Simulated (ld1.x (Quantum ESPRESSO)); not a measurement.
**Pseudopotential generation, with input and output: Pt**

System: platinum (Pt, Z = 78), core [Xe], reference valence 4f14 5d9 6s1 6p0, valence charge 24.
Method: ultrasoft potential, PBE, scalar-relativistic, made with ld1.x (Quantum ESPRESSO) 7.5.

## The input
```
 &input
   title='Pt', zed=78., rel=1, dft='PBE', iswitch=3,
   config='[Xe] 4f14 5d9 6s1 6p0',
   nld=4, rlderiv=3.90, eminld=-7.0, emaxld=5.0, deld=0.02
 /
 &inputp
   pseudotype=3, tm=.true., lloc=-1, rcloc=2.30,
   nlcc=.false.,
   which_augfun='PSQ', rmatch_augfun_nc=.true.,
   file_pseudopw='Pt.UPF', file_wfcaegen='ae.wfc', file_wfcncgen='nc.wfc', file_beta='beta', file_chi='chi', file_wfcusgen='us.wfc'
 /
8
6S  1  0   1.00   0.00  2.00  2.65  0.0
6S  1  0   0.00  -0.05  2.00  2.65  0.0
6P  2  1   0.00   0.00  3.10  3.60  0.0
6P  2  1   0.00   1.75  3.10  3.60  0.0
5D  3  2   9.00   0.00  2.15  2.35  0.0
5D  3  2   0.00   0.05  2.15  2.35  0.0
4F  4  3  14.00   0.00  0.50  0.65  0.0
4F  4  3   0.00  -2.10  0.50  0.65  0.0
 &test
   configts(1)='4f14 5d9 6s1 6p0'
 /
```

Run as:
```bash
ld1.x < Pt.in > Pt.out
```

## Log
```
     Program LD1 v.7.5
     --------------------------- All-electron run ----------------------------

     Pt
     scalar relativistic calculation

     atomic number is 78.00
     dft =PBE   lsd =0 sic =0 latt =0  beta=0.20 tr2=1.0E-14
     Exchange-correlation= PBE
                           (   1   4   3   4   0   0   0)
     mesh =1277 r(mesh) =  98.81913 a.u. xmin = -7.00 dx = 0.01250
     1 Ry =  13.60569312 eV, c = 137.03599908

     n l     nl                  e(Ry)          e(Ha)          e(eV)
     1 0     1S 1( 2.00)     -5765.1789     -2882.5894    -78439.2542
     2 0     2S 1( 2.00)     -1012.7710      -506.3855    -13779.4512
     2 1     2P 1( 6.00)      -877.5779      -438.7889    -11940.0552
     3 0     3S 1( 2.00)      -237.8928      -118.9464     -3236.6959
     3 1     3P 1( 6.00)      -198.5305       -99.2653     -2701.1453
     4 0     4S 1( 2.00)       -51.1201       -25.5601      -695.5248
     4 1     4P 1( 6.00)       -38.2145       -19.1072      -519.9347
     3 2     3D 1(10.00)      -155.8883       -77.9441     -2120.9682
     5 0     5S 1( 2.00)        -7.4835        -3.7418      -101.8186
     5 1     5P 1( 6.00)        -4.1173        -2.0586       -56.0182
     4 2     4D 1(10.00)       -22.5518       -11.2759      -306.8335
     4 3     4F 1(14.00)        -5.1506        -2.5753       -70.0775
     5 2     5D 1( 9.00)        -0.4514        -0.2257        -6.1410
     6 0     6S 1( 1.00)        -0.4159        -0.2080        -5.6590
     6 1     6P 1( 0.00)        -0.0618        -0.0309        -0.8404

     final scf error:  8.4E-15 reached in  33 iterations

     Etot =  -36827.040744 Ry,  -18413.520372 Ha, -501057.414987 eV

     Ekin =   41083.472486 Ry,   20541.736243 Ha,  558969.119073 eV
     Encl =  -91527.342179 Ry,  -45763.671089 Ha,-1245292.930048 eV
     Eh   =   14325.193858 Ry,    7162.596929 Ha,  194904.191556 eV
     Exc  =    -708.364909 Ry,    -354.182454 Ha,   -9637.795568 eV

     normalization and overlap integrals

     s(1S/1S) =  1.000000  <r> =   0.0171  <r2> =    0.0004  r(max) =   0.0106
     s(2S/2S) =  1.000000  <r> =   0.0723  <r2> =    0.0062  r(max) =   0.0612
     s(2P/2P) =  1.000000  <r> =   0.0652  <r2> =    0.0052  r(max) =   0.0507
     s(3S/3S) =  1.000000  <r> =   0.1871  <r2> =    0.0400  r(max) =   0.1726
     s(3P/3P) =  1.000000  <r> =   0.1882  <r2> =    0.0411  r(max) =   0.1726
     s(4S/4S) =  1.000000  <r> =   0.4150  <r2> =    0.1944  r(max) =   0.3890
     s(4P/4P) =  1.000000  <r> =   0.4419  <r2> =    0.2219  r(max) =   0.4089
     s(3D/3D) =  1.000000  <r> =   0.1704  <r2> =    0.0340  r(max) =   0.1396
     s(5S/5S) =  1.000000  <r> =   0.9525  <r2> =    1.0184  r(max) =   0.8657
     s(5P/5P) =  1.000000  <r> =   1.1047  <r2> =    1.3824  r(max) =   0.9810
     s(4D/4D) =  1.000000  <r> =   0.4682  <r2> =    0.2534  r(max) =   0.4193
     s(4F/4F) =  1.000000  <r> =   0.5162  <r2> =    0.3247  r(max) =   0.3842
     s(5D/5D) =  1.000000  <r> =   1.6991  <r2> =    3.5189  r(max) =   1.2596
     s(6S/6S) =  1.000000  <r> =   2.9330  <r2> =    9.9362  r(max) =   2.3828
     s(6P/6P) =  1.000000  <r> =   5.0579  <r2> =   31.0052  r(max) =   3.6906

     ------------------------ End of All-electron run ------------------------

     --------------------- Generating US pseudopotential ---------------------

      Generating local potential from pseudized AE potential:
      Matching radius rcloc =   2.3000

      Local pseudo, rcloc= 2.324 Estimated cut-off energy=     4.68 Ry
      Wfc-us  6S rcutus= 2.633  Estimated cut-off energy=     6.63 Ry
      Wfc-us  6S rcutus= 2.633  Estimated cut-off energy=     7.28 Ry
      Wfc-us  6P rcutus= 3.645  Estimated cut-off energy=     5.62 Ry
      Wfc-us  6P rcutus= 3.645  Estimated cut-off energy=    11.56 Ry
      Wfc-us  5D rcutus= 2.324  Estimated cut-off energy=    21.78 Ry
      Wfc-us  5D rcutus= 2.324  Estimated cut-off energy=    27.43 Ry
      Wfc-us  4F rcutus= 0.649  Estimated cut-off energy=   374.62 Ry
      Wfc-us  4F rcutus= 0.649  Estimated cut-off energy=   394.32 Ry

     Q pseudized with Bessel functions
     Expected ecutrho=    2236.7062 due to l1=  3   l2=  3

 %%%%%%%%%%%%%%%%%%%%%%%%%%%%%%%%%%%%%%%%%%%%%%%%%%%%%%%%%%%%%%%%%%%%%%%%%%%%%%
     Error in routine chargeps (1):
     negative rho
 %%%%%%%%%%%%%%%%%%%%%%%%%%%%%%%%%%%%%%%%%%%%%%%%%%%%%%%%%%%%%%%%%%%%%%%%%%%%%%

     stopping ...
```

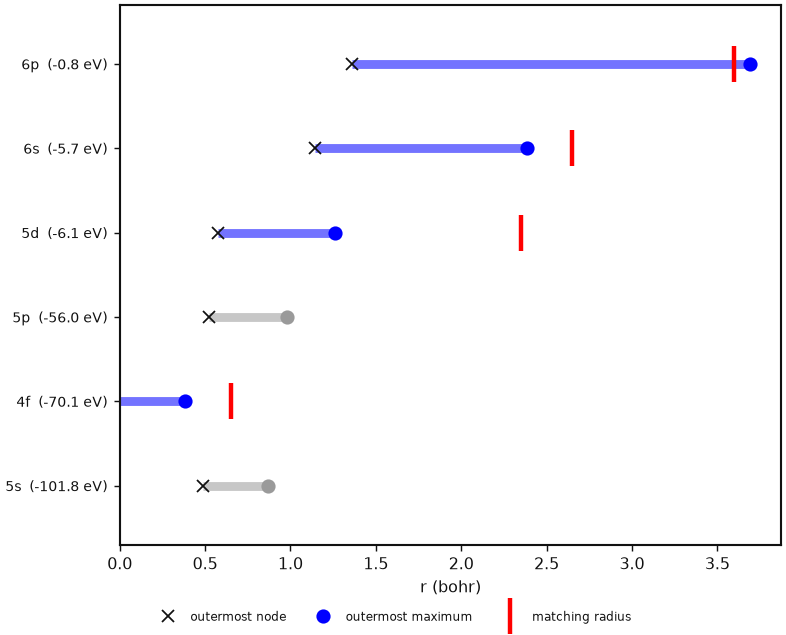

**Figure 1.** Outer shells of the all-electron reference atom: each bar runs from the outermost node (or the nucleus) to the outermost maximum of u(r); the tick is the radius chosen for the pseudo-wave. Shells without a tick have no pseudo-wave of their own. Levels, nodes and maxima are from ld1.x, scalar-relativistic.

- Radii against the shells: 4f: 0.65 bohr, outside the maximum; 5d: 2.35 bohr, outside the maximum; 6s: 2.65 bohr, outside the maximum; 6p: 3.60 bohr, between node and maximum.

## Outcome

| quantity | value |
| --- | --- |
| outcome | ended with an error |
| hardware | 1 CPU thread, shared host |
| wall time | 0.78 s |

## Diagnosis

The generator stopped with the message “chargeps: negative rho”. In words: the spherical valence density built from the smooth waves and the augmentation charge turned negative at some radius.
